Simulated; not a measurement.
C$_{2}$H$_{6}$F$_{3}$NSi

The calculation's input:

```
crystal:
  periodic: [false, false, false]
  atoms:
    - { symbol: Si, position_ang: [0.0, 0.0, 0.0] }
    - { symbol: "N", position_ang: [0.0, 0.0, 1.82] }
    - { symbol: C, position_ang: [-1.2162, -0.3762, 2.555] }
    - { symbol: H, position_ang: [-1.8642, -0.9999, 1.9045] }
    - { symbol: H, position_ang: [-0.9378, -0.9533, 3.4614] }
    - { symbol: H, position_ang: [-1.7663, 0.5401, 2.8549] }
    - { symbol: C, position_ang: [1.2162, 0.3762, 2.555] }
    - { symbol: H, position_ang: [1.4641, -0.4163, 3.2916] }
    - { symbol: H, position_ang: [2.0585, 0.4943, 1.8418] }
    - { symbol: H, position_ang: [1.0457, 1.3351, 3.0874] }
    - { symbol: F, position_ang: [1.4994, 0.0, -0.5295] }
    - { symbol: F, position_ang: [-0.7489, 1.2974, -0.5295] }
    - { symbol: F, position_ang: [-0.7489, -1.2974, -0.5295] }
basis:
  gaussian: { orbitals: "6-31G*" }
hamiltonian:
  xc: hf
relax:
  f_tol: 0.02
  max_steps: 40
output:
  orbitals: {}
```

Launched as:

```sh
dft run input.yaml --threads 4 --pin off --max-ram 5120MiB --backend cpu --events-out ev --progress --plain --runs-dir out
```

The fields are those of the run's last geometry, not of the input's.

The calculation used an electronic-structure code, RHF/6-31G*.

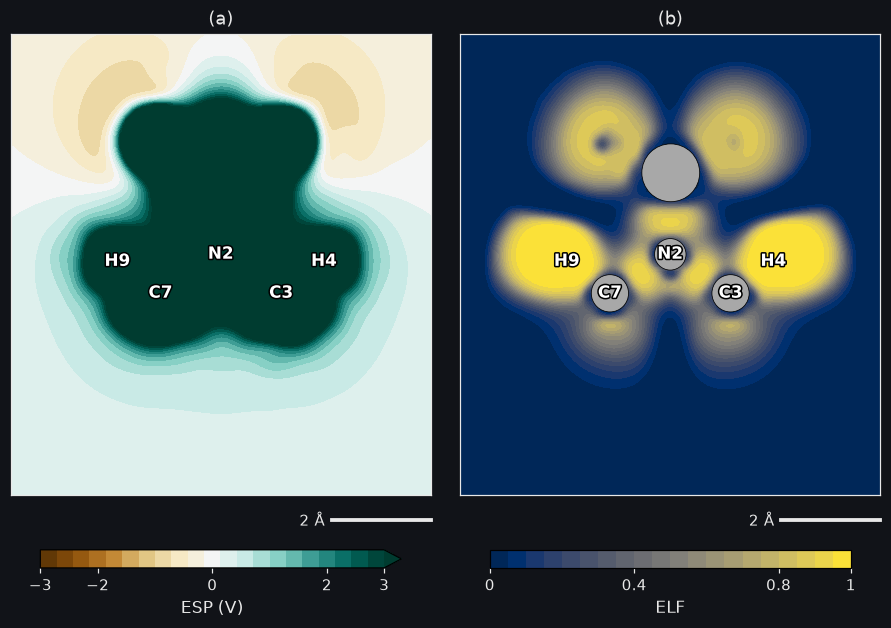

Figure 1. (a) molecular electrostatic potential; (b) electron localisation function on the plane of atoms N2, C7 and H9. Grey discs cover the atomic cores in the ELF map.

### Interpret the plot.

Atoms in the plane: N, C and H. C–N (1.45 Å): the ELF peaks at about 0.95 between the atoms; a shared electron pair. C–H (1.08 Å): the ELF climbs to about 1 towards the hydrogen, as it does in any bond to H (a covalent bond by its length). The ELF also peaks beside F13 and F11, away from the bonds: lone-pair regions. In this plane, outside the dense part of the molecule, the potential is most negative (−1.0 V) near F11, which lies off the plane.

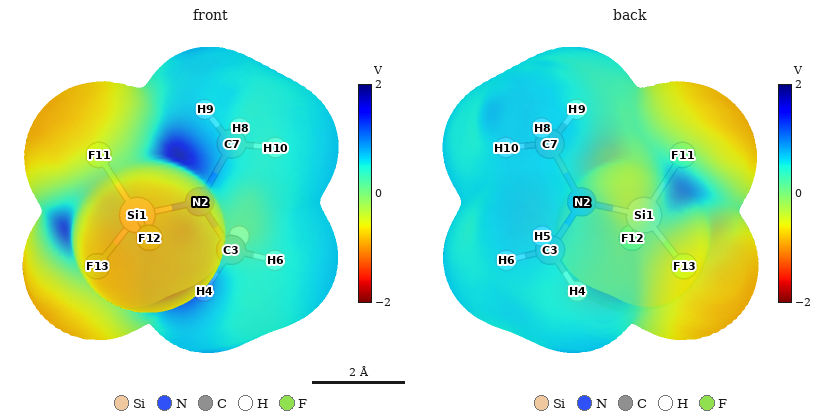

Figure 2. The molecular electrostatic potential painted on the density surface at 0.001 e/bohr³, seen from the front and from behind; the colour scale runs from red (negative) to blue (positive).

### Describe the electrostatic potential map.

The most negative region (about −0.9 V) lies over F12, the most positive (about +1.6 V) over Si1.

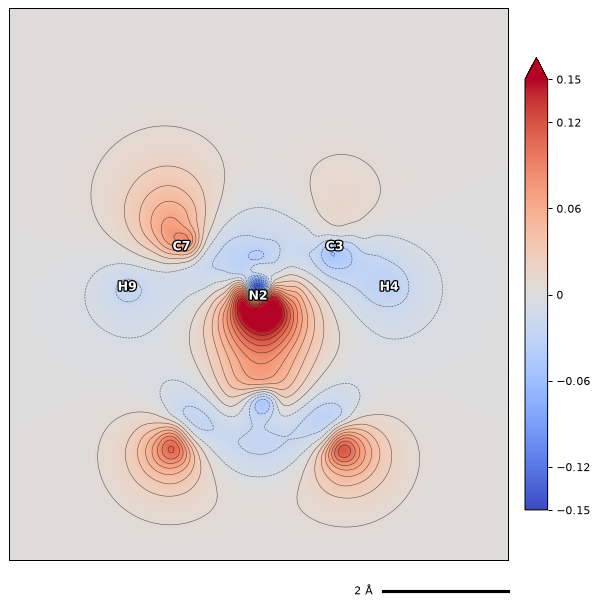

Figure 3. The HOMO on the plane of atoms N2, C3 and H4 (values in Å⁻³ᐟ²; the overall sign is arbitrary).

### Describe this orbital and give its energy.

By Hirshfeld shares it lies mainly on N2 (about 50 %), C3 (about 10 %) and C7 (about 10 %). Its energy is −10.61 eV.

Timing: the run behind this (13 atoms in its input) took 40 s of wall time on 4 threads of Intel Xeon at 2.5 GHz (Skylake/Cascade Lake), with a peak memory of 0.3 GiB. The host was shared with other jobs. The program was a development build.
